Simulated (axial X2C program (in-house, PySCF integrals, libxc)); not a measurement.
# DbN: relativistic diatomic calculation

- system: DbN. The reference is closed-shell DbN; the roots are vertical excitation energies. The distance is the PBE0 minimum at charge 0.
- method: EOM-EE-CCSD, two-component X2C with atomic mean-field Coulomb and Gaunt terms, Db dyall-acv3z, N dyall-av3z (cores contracted) (axial X2C program (in-house, PySCF integrals, libxc))

Output:
```
two-component X2C + atomic mean field  HF
basis functions 288  fitting functions 1305  grid points 5076
iter        total energy     max residual
   1     -39685.423109014     2.30e+00
   2     -39685.477152756     1.46e-02
   3     -39685.477631156     1.07e-02
   4     -39685.479180207     5.66e-03
   5     -39685.479809375     1.05e-03
   6     -39685.479897940     6.67e-04
   7     -39685.479989221     4.27e-04
   8     -39685.480011014     2.20e-04
   9     -39685.480019920     8.99e-05
  10     -39685.480021079     3.79e-05
  11     -39685.480021287     2.88e-05
  12     -39685.480021365     1.42e-05
  13     -39685.480021394     6.26e-06
  14     -39685.480021399     2.59e-06
  15     -39685.480021400     9.22e-07
converged
one-electron -53977.84193514  Coulomb 14742.43650924  exact exchange -625.13999338  xc functional 0.00000000  nuclear repulsion 224.30521916  atomic mean-field constant -49.23982128
correlated 18  virtual 362  natural virtual 84  E(MP2) -0.589465148  MP2 remainder -0.143016890
iter   CCSD correlation   residual
   1     -0.383109984   3.17e-01
   2     -0.409973441   2.01e-01
   3     -0.415599193   5.42e-02
   4     -0.417098292   2.90e-02
   5     -0.417496542   1.20e-02
   6     -0.417589732   6.21e-03
   7     -0.417582084   3.39e-03
   8     -0.417605400   1.88e-03
   9     -0.417657996   9.73e-04
  10     -0.417634513   5.30e-04
  11     -0.417647768   3.02e-04
  12     -0.417644145   1.42e-04
  13     -0.417644249   8.48e-05
  14     -0.417643159   5.44e-05
  15     -0.417642272   2.85e-05
  16     -0.417642343   1.54e-05
  17     -0.417642269   9.36e-06
  18     -0.417642146   5.18e-06
  19     -0.417642204   3.17e-06
  20     -0.417642167   1.98e-06
  21     -0.417642162   1.27e-06
(T) -0.022587188211876486  T1 0.0465  D1 0.1136  max T2 0.071
EOM-EE-CCSD roots
2*Omega      energy/Eh   energy/eV  one-particle weight
    0       0.09016338      2.4535      0.926
    0       0.09263475      2.5207      0.924
    0       0.09342093      2.5421      0.936
    0       0.09773982      2.6596      0.943
    0       0.11724347      3.1904      0.915
    2       0.04939938      1.3442      0.965
    2       0.09449754      2.5714      0.917
    2       0.10312297      2.8061      0.935
    2       0.10754140      2.9264      0.915
    4       0.05888066      1.6022      0.962
    4       0.09245937      2.5159      0.917
    4       0.10510220      2.8600      0.912
    6       0.07776804      2.1162      0.968
```

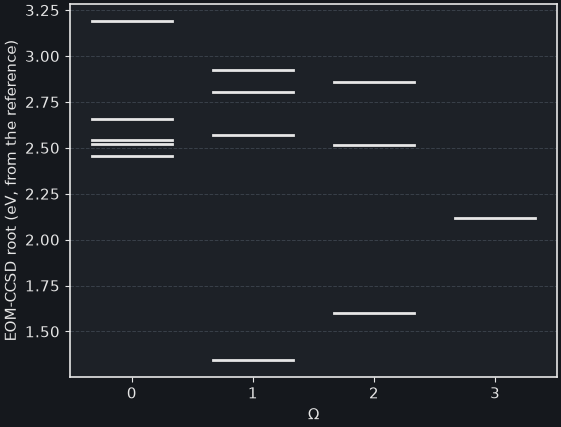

Fig. 1: EOM-CCSD roots by Ω at 1.73 Å. The lowest has Ω = 1 and lies at 1.344 eV, with one-particle weight 0.97.

Input file:
```
{"zs": [105, 7], "q": 0, "bas": ["dyall-acv3z", "dyall-av3z"], "r0": 1.96, "eom": "ee", "thr": -2.0, "nmax": 88}
```

The line is the task of a batch: nuclear charges, charge, bases, a first guess of the distance and further settings. This report covers the levels named above. The log is that of the reference distance 1.734 Å.

Launched within a batch (the task file carries these settings):
```bash
python <driver script> task.json out
```

Summary:

- outcome: converged
- HF energy of the reference DbN: −39685.48002 hartree
- MP2 energy of the reference DbN: −39686.06949 hartree
- CCSD energy of the reference DbN (with the MP2 share of the virtual spinors left out of the coupled-cluster step): −39686.04068 hartree
- CCSD(T) energy of the reference DbN: −39686.06327 hartree
- T1 diagnostic (spinor form; for a closed shell √2 times the usual value): 0.047
- hardware: 1 thread of AMD EPYC (Zen 3), 192 GiB of memory available, shared host
- wall time: 2.1 min
- peak memory: 1.2 GiB
